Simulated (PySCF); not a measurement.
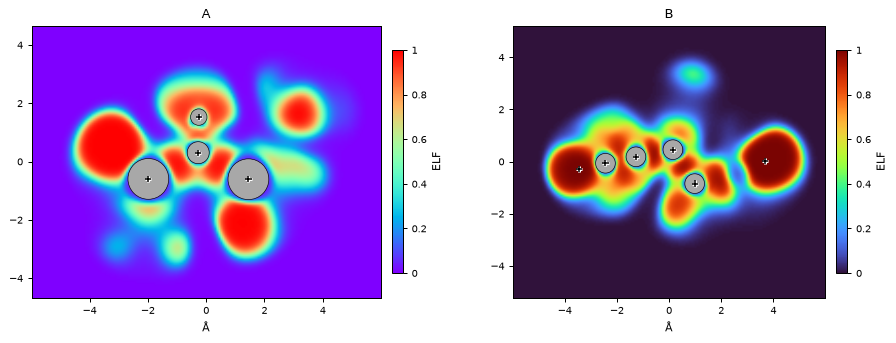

The electron localisation function of 2 systems, each on a plane through atoms (crosses mark nuclei in the plane; grey discs cover the cores).

Level of theory: B3LYP/def2-SVPD, SCF density, gas phase in PySCF.

System 1: C₃H₁₁NOSi₂ (SMILES CN[SiH2]C(=O)[SiH2]C), the plane of atoms Si3, C4 and O5. Geometry: GFN2-xTB.

```xyz
18

C    -3.2738    0.0855   -0.0255
N    -2.2933   -0.7000    0.6950
Si   -0.6947   -0.1414    0.9865
C     0.2954    0.2432   -0.6449
O    -0.3317    0.7323   -1.5716
Si    2.1690   -0.1594   -0.9072
C     3.1146    0.3985    0.6399
H    -4.2748   -0.3017    0.1714
H    -3.2220    1.1148    0.3222
H    -3.1004    0.0834   -1.1058
H    -2.4084   -1.6850    0.5039
H    -0.0226   -1.2246    1.7011
H    -0.7994    1.1183    1.7226
H     2.6371    0.5235   -2.1130
H     2.2573   -1.6174   -1.0628
H     2.7076   -0.0610    1.5365
H     4.1623    0.1215    0.5724
H     3.0691    1.4759    0.7734
```

System 2: C₄H₇BrOSi₂, the plane of atoms C2, C3 and C4. Geometry: GFN2-xTB.

```yaml
atoms:
  - { symbol: C, position_ang: [2.7596, -1.3696, -0.2716] }
  - { symbol: C, position_ang: [1.6987, -0.9225, 0.0569] }
  - { symbol: C, position_ang: [0.4193, -0.3380, 0.3758] }
  - { symbol: C, position_ang: [-0.7192, -0.9526, -0.4711] }
  - { symbol: Si, position_ang: [-2.1303, 0.3291, -0.5794] }
  - { symbol: O, position_ang: [-1.2452, 1.6873, -0.2732] }
  - { symbol: Si, position_ang: [0.3275, 1.5561, 0.1020] }
  - { symbol: Br, position_ang: [1.4995, 2.1893, -1.6463] }
  - { symbol: H, position_ang: [3.6878, -1.7767, -0.5397] }
  - { symbol: H, position_ang: [0.2116, -0.5248, 1.4368] }
  - { symbol: H, position_ang: [-0.3332, -1.1520, -1.4757] }
  - { symbol: H, position_ang: [-1.0163, -1.9183, -0.0609] }
  - { symbol: H, position_ang: [-3.0896, 0.2553, 0.5151] }
  - { symbol: H, position_ang: [-2.6751, 0.5117, -1.9142] }
  - { symbol: H, position_ang: [0.6005, 2.4336, 1.2178] }
```

**Match each panel to its system.**

Panel A is system 1, C₃H₁₁NOSi₂: the plane holds Si, C and O. C–O (1.22 Å): the ELF peaks at about 0.85 between the atoms: a multiple bond. Panel B is system 2, C₄H₇BrOSi₂: the plane holds C and H. C–C (1.20 Å): the ELF peaks at about 0.85 between the atoms (a multiple bond).

Of two timed runs behind this (TDDFT B3LYP/def2-SVPD; inputs of 15 to 18 atoms), the shorter took 94 s of wall time and the longer 2.2 min, on one thread of Arm Neoverse N1. The hosts were shared with other jobs, which can slow a run.
